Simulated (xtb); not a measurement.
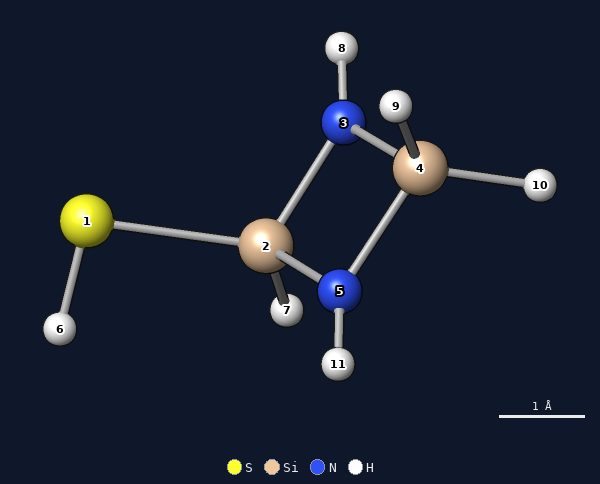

Figure 1. The structure as given in the input (ball-and-stick view, seen at a tilt; atoms are numbered from 1 in the order of the input). Bond lengths as drawn: H–N 1.00 Å, H–S 1.32 Å, H–Si 1.45 to 1.46 Å, N–Si 1.73 to 1.74 Å and S–Si 2.14 Å.

Si2N2H6S: frequency calculation (part 1 of 2)

Si2N2H6S, computed with GFN2-xTB (xtb 6.7.1).

The geometry was optimised with GFN2-xTB.

Output:
```
* xtb version 6.7.1
   ID    Z sym.   atoms
    1   16 s      1
    2   14 si     2, 4
    3    7 n      3, 5
    4    1 h      6-11

           -------------------------------------------------
          |                Calculation Setup                |
           -------------------------------------------------

          program call               : xtb -c 0 --hess --input detailed.inp --parallel 1 -- struc.tmol
          coordinate file            : struc.tmol
          omp threads                :                     1

           -------------------------------------------------
          |                 G F N 2 - x T B                 |
           -------------------------------------------------

      * Hamiltonian:
        H0-scaling (s, p, d)           1.850000    2.230000    2.230000
        zeta-weighting                 0.500000
      * Dispersion:
        s8                             2.700000
        a1                             0.520000
        a2                             5.000000
        s9                             5.000000
      * Repulsion:
        kExp                           1.500000    1.000000
        rExp                           1.000000
      * Coulomb:
        alpha                          2.000000
        third order                    shell-resolved
        anisotropic                    true
        a3                             3.000000
        a5                             4.000000
        cn-shift                       1.200000
        cn-exp                         4.000000
        max-rad                        5.000000

          ...................................................
          :                      SETUP                      :
          :.................................................:
          :  # basis functions                  44          :
          :  # atomic orbitals                  41          :
          :  # shells                           19          :
          :  # electrons                        30          :
          :  max. iterations                   250          :
          :  Hamiltonian                  GFN2-xTB          :
          :  restarted?                      false          :
          :  GBSA solvation                  false          :
          :  PC potential                    false          :
          :  electronic temp.          300.0000000     K    :
          :  accuracy                    1.0000000          :
          :  -> integral cutoff          0.2500000E+02      :
          :  -> integral neglect         0.1000000E-07      :
          :  -> SCF convergence          0.1000000E-05 Eh   :
          :  -> wf. convergence          0.1000000E-03 e    :
          :  Broyden damping             0.4000000          :
          :  net charge                          0          :
          :  unpaired electrons                  0          :
          ...................................................

 iter      E             dE          RMSdq      gap      omega  full diag
   1    -15.7331600 -0.157332E+02  0.781E+00    4.79       0.0  T
   2    -15.8283010 -0.951410E-01  0.386E+00    4.01       1.0  T
   3    -15.8273624  0.938585E-03  0.279E+00    4.27       1.0  T
   4    -15.8352845 -0.792208E-02  0.147E+00    3.98       1.0  T
   5    -15.8405559 -0.527141E-02  0.669E-01    4.08       1.0  T
   6    -15.8413859 -0.829984E-03  0.364E-01    4.19       1.0  T
   7    -15.8417916 -0.405683E-03  0.112E-01    4.10       1.0  T
   8    -15.8417906  0.984936E-06  0.677E-02    4.13       1.0  T
   9    -15.8418047 -0.140974E-04  0.231E-02    4.11       1.3  T
  10    -15.8418057 -0.975655E-06  0.808E-03    4.12       3.7  T
  11    -15.8418059 -0.200394E-06  0.363E-03    4.12       8.3  T
  12    -15.8418059 -0.919334E-08  0.140E-03    4.12      21.5  T
  13    -15.8418059  0.411835E-08  0.112E-03    4.12      27.0  T
  14    -15.8418059 -0.487700E-08  0.257E-04    4.12     117.4  T
  15    -15.8418059 -0.183501E-09  0.798E-05    4.12     377.7  T

   *** convergence criteria satisfied after 15 iterations ***

         #    Occupation            Energy/Eh            Energy/eV
      -------------------------------------------------------------
         1        2.0000           -0.7781588             -21.1748
       ...           ...                  ...                  ...
         9        2.0000           -0.4466343             -12.1535
        10        2.0000           -0.4398621             -11.9693
        11        2.0000           -0.4281235             -11.6498
        12        2.0000           -0.4152829             -11.3004
        13        2.0000           -0.3801927             -10.3456
        14        2.0000           -0.3747513             -10.1975
        15        2.0000           -0.3711369             -10.0992 (HOMO)
        16                         -0.2198295              -5.9819 (LUMO)
        17                         -0.1776053              -4.8329
        18                         -0.1648112              -4.4847
        19                         -0.1576479              -4.2898
        20                         -0.1440904              -3.9209
       ...                                ...                  ...
        41                          0.9224630              25.1015
      -------------------------------------------------------------
                  HL-Gap            0.1513075 Eh            4.1173 eV
             Fermi-level           -0.2954832 Eh           -8.0405 eV

 SCC (total)                   0 d,  0 h,  0 min,  0.029 sec
 SCC setup                      ...        0 min,  0.000 sec (  0.719%)
 Dispersion                     ...        0 min,  0.000 sec (  0.390%)
 classical contributions        ...        0 min,  0.000 sec (  0.129%)
 integral evaluation            ...        0 min,  0.004 sec ( 13.289%)
 iterations                     ...        0 min,  0.017 sec ( 57.777%)
 molecular gradient             ...        0 min,  0.008 sec ( 26.695%)
 printout                       ...        0 min,  0.000 sec (  0.866%)

         :::::::::::::::::::::::::::::::::::::::::::::::::::::
         ::                     SUMMARY                     ::
         :::::::::::::::::::::::::::::::::::::::::::::::::::::
         :: total energy             -15.695448933208 Eh    ::
         :: gradient norm              0.000065360405 Eh/a0 ::
         :: HOMO-LUMO gap              4.117285820265 eV    ::
         ::.................................................::
         :: SCC energy               -15.841795468175 Eh    ::
         :: -> isotropic ES            0.065396305180 Eh    ::
         :: -> anisotropic ES          0.004478341242 Eh    ::
         :: -> anisotropic XC          0.000702654882 Eh    ::
         :: -> dispersion             -0.009015227519 Eh    ::
         :: repulsion energy           0.146346534967 Eh    ::
         :: add. restraining           0.000000000000 Eh    ::
         :: total charge              -0.000000000000 e     ::
         :::::::::::::::::::::::::::::::::::::::::::::::::::::

           -------------------------------------------------
          |                Numerical Hessian                |
           -------------------------------------------------
step length          :   0.00500
SCC accuracy         :   0.30000
Hessian scale factor :   1.00000
frozen atoms in %    :   0.00000    0
RMS gradient         :   0.00007
estimated CPU  time      0.02 min

writing file <hessian>.

 projected vibrational frequencies (cm⁻¹)
eigval :       -0.00    -0.00     0.00     0.00     0.00     0.00
eigval :       69.78    87.55   134.11   174.28   202.50   366.32
eigval :      416.34   439.46   496.66   533.78   555.19   609.83
eigval :      685.48   694.73   755.98   774.57   836.97   873.91
eigval :      939.14  1062.28  1105.74  2277.53  2302.74  2304.88
eigval :     2464.20  3536.67  3549.14
           -------------------------------------------------
          |                Property Printout                |
           -------------------------------------------------

    * Orbital Energies and Occupations

         #    Occupation            Energy/Eh            Energy/eV
      -------------------------------------------------------------
         1        2.0000           -0.7781585             -21.1748
       ...           ...                  ...                  ...
         3        2.0000           -0.6635876             -18.0571
         4        2.0000           -0.5711951             -15.5430
         5        2.0000           -0.5530485             -15.0492
         6        2.0000           -0.4854668             -13.2102
         7        2.0000           -0.4830412             -13.1442
         8        2.0000           -0.4507512             -12.2656
         9        2.0000           -0.4466342             -12.1535
        10        2.0000           -0.4398620             -11.9693
        11        2.0000           -0.4281234             -11.6498
        12        2.0000           -0.4152829             -11.3004
        13        2.0000           -0.3801926             -10.3456
        14        2.0000           -0.3747513             -10.1975
        15        2.0000           -0.3711369             -10.0991 (HOMO)
        16                         -0.2198292              -5.9819 (LUMO)
        17                         -0.1776052              -4.8329
        18                         -0.1648109              -4.4847
        19                         -0.1576477              -4.2898
        20                         -0.1440902              -3.9209
        21                         -0.1248076              -3.3962
        22                         -0.0782160              -2.1284
        23                         -0.0729143              -1.9841
        24                         -0.0501977              -1.3659
        25                         -0.0040759              -0.1109
        26                         -0.0006401              -0.0174
       ...                                ...                  ...
        41                          0.9224632              25.1015
      -------------------------------------------------------------
                  HL-Gap            0.1513076 Eh            4.1173 eV
             Fermi-level           -0.2954830 Eh           -8.0405 eV

     #   Z          covCN         q      C6AA      α(0)
     1  16 s        1.799    -0.389   158.172    21.168
     2  14 si       4.180     0.579    94.765    18.614
     3   7 n        2.509    -0.454    31.978     8.398
     4  14 si       4.223     0.537    95.785    18.714
     5   7 n        2.509    -0.454    31.981     8.398
     6   1 h        0.923     0.148     1.407     1.855
     7   1 h        0.921    -0.072     4.686     3.386
     8   1 h        0.861     0.138     1.484     1.908
     9   1 h        0.920    -0.077     4.813     3.431
    10   1 h        0.920    -0.092     5.287     3.596
    11   1 h        0.861     0.137     1.496     1.916

 Mol. C6AA /au·bohr⁶  :       2845.008875
 Mol. C8AA /au·bohr⁸  :     115513.186933
 Mol. α(0) /au        :         91.385080

Wiberg/Mayer (AO) data.
largest (>0.10) Wiberg bond orders for each atom
```

The xtb run behind this (11 atoms in its input) took 1.6 s (wall time) on one thread of Intel Xeon at 2.5 GHz (Skylake/Cascade Lake). Launch command: `xtb -c 0 --hess --input detailed.inp --parallel 1 -- struc.tmol > xtb.out`. The host was shared with other jobs, which can slow a run.
